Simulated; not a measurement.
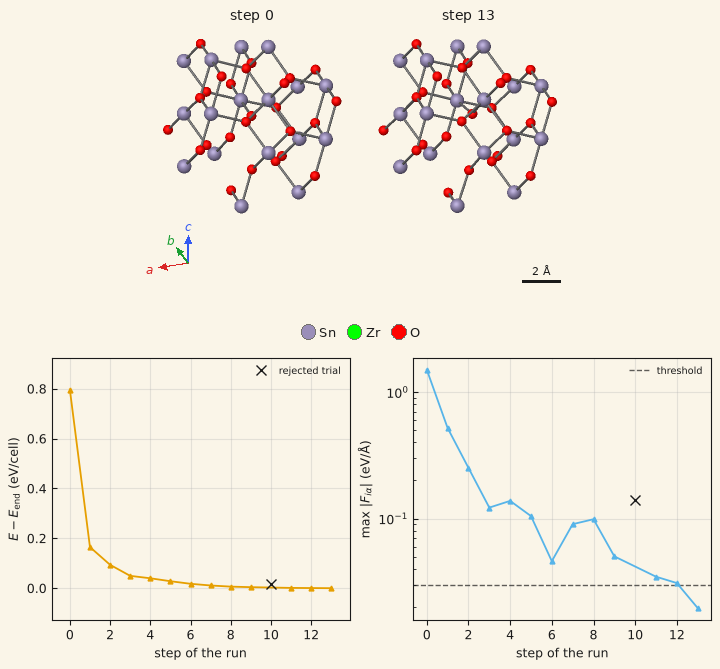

First and last geometry of a relaxation of a defect cell of composition Sn22ZrO48, with the history of the run. A ball-and-stick model of the atoms within 5.0 Å of the atom that moves most (axes of the cell of the calculation (origin shifted)), seen from a free direction.

Computed with DFT, PBEsol, PAW, plane waves. (plane-wave cutoff 420 eV; k-point mesh 1 × 1 × 1; mesh shifted by (0.25, 0.25, 0.25); collinear spin; atoms relaxed in a fixed cell; force threshold 0.03 eV/Å; at most 80 steps)

What do the curves and the structures tell?

Answer. It converged. Over 12 accepted moves (13 points after the start) the energy falls by 0.797 eV per cell of the calculation. Largest force component: 1.5 eV/Å at the start, 0.02 eV/Å at the end. The line search rejected the trial step at point 10 of the run. The largest move is that of an O atom, 0.30 Å along [−2 −1 1]. Largest moves by element: O 0.30 Å, Sn 0.10 Å, Zr 0.04 Å. The cell stays as it was. Some distances before and after: O–Sn 2.146 → 2.056 Å, O–Sn 2.081 → 2.027 Å, O–Sn 2.090 → 2.041 Å, O–Sn 2.119 → 2.071 Å. Among the angles between lasting bonds that change: O–Sn–O 89.7° → 81.5°, O–Sn–O 179.0° → 171.0°, O–Sn–O 89.4° → 97.1°. Cost: 37 s on 1 × NVIDIA GB300 Max-Q with 8 threads of Arm Neoverse-V2, peak memory 2.1 GiB.
